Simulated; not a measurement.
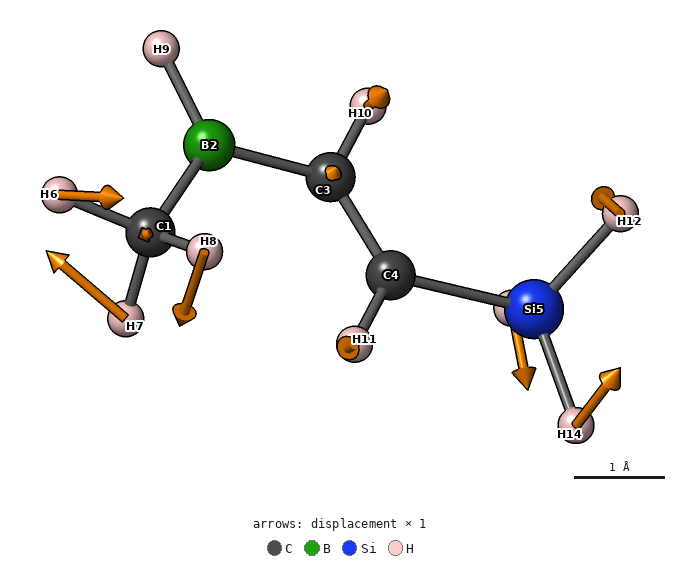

This is a relaxation of C$_{3}$H$_{9}$BSi (coarse preliminary run). The starting structure is drawn; orange arrows show the displacements, at their true length. The two geometries are superimposed by the best rigid fit.

A ball-and-stick model, seen at a tilt.

The start comes from a force field.

All numbers below come from RKS PBE-D4/def2-SVP.

The input:
```yaml
crystal:
  periodic: [false, false, false]
  atoms:
    - {symbol: C, position_ang: [-1.607100, 1.581800, 0.699100]}
    - {symbol: B, position_ang: [-0.192400, 1.247000, 1.174400]}
    - {symbol: C, position_ang: [0.621700, 0.105400, 0.490000]}
    - {symbol: C, position_ang: [0.268800, -0.616300, -0.522400]}
    - {symbol: Si, position_ang: [1.232700, -1.967300, -1.284700]}
    - {symbol: H, position_ang: [-2.049800, 2.475300, 1.304200]}
    - {symbol: H, position_ang: [-1.598900, 1.946700, -0.371500]}
    - {symbol: H, position_ang: [-2.284100, 0.763600, 0.787500]}
    - {symbol: H, position_ang: [0.290100, 1.868500, 2.116600]}
    - {symbol: H, position_ang: [1.649300, -0.083100, 0.925900]}
    - {symbol: H, position_ang: [-0.803600, -0.458200, -0.914000]}
    - {symbol: H, position_ang: [1.571400, -2.955200, -0.224200]}
    - {symbol: H, position_ang: [2.426100, -1.350100, -1.805600]}
    - {symbol: H, position_ang: [0.462900, -2.587500, -2.346400]}
basis:
  gaussian: {orbitals: def2-SVP}
hamiltonian: {xc: pbe, dispersion: d4}
relax: {f_tol: 0.03, max_steps: 200}
```

Launched with:
```bash
dft run in.yaml --threads 4 --pin off --events-out ev --progress --plain --max-ram 10444MiB
```

> Atoms of which element are displaced furthest, and by how much?

Hydrogen: up to 1.19 Å, against 0.22 Å for carbon.

> Describe the change and its energy.

The largest moves after the best rigid fit, 1.19 Å, are those of H7 and H8. Largest moves by element: H 1.19 Å, C 0.22 Å, Si 0.07 Å, B 0.05 Å. Near-neighbour distances that change, for instance: C3–C4 1.292 → 1.363 Å, Si5–H13 1.441 → 1.507 Å, C4–Si5 1.826 → 1.883 Å, Si5–H14 1.451 → 1.507 Å. Bond angles that change, for instance: C4–Si5–H13 105.7° → 110.4°, B2–C3–C4 127.6° → 123.5°, C1–B2–C3 120.4° → 124.4°. Among other motions, groups turn about C1–B2 by about 65°, C4–Si5 by about 60°. Over 22 accepted moves (26 points after the start) the energy falls by 13.3 kcal/mol. The largest force component goes from 3.7 to 0.018 eV/Å. The line search rejected the trial steps at points 3, 7, 10, 16 of the run, counted from 0.

Cost: the run behind this (14 atoms in its input) took 38 s of wall time on 4 threads of Arm Neoverse V1. The host was shared, and the program was a development build.
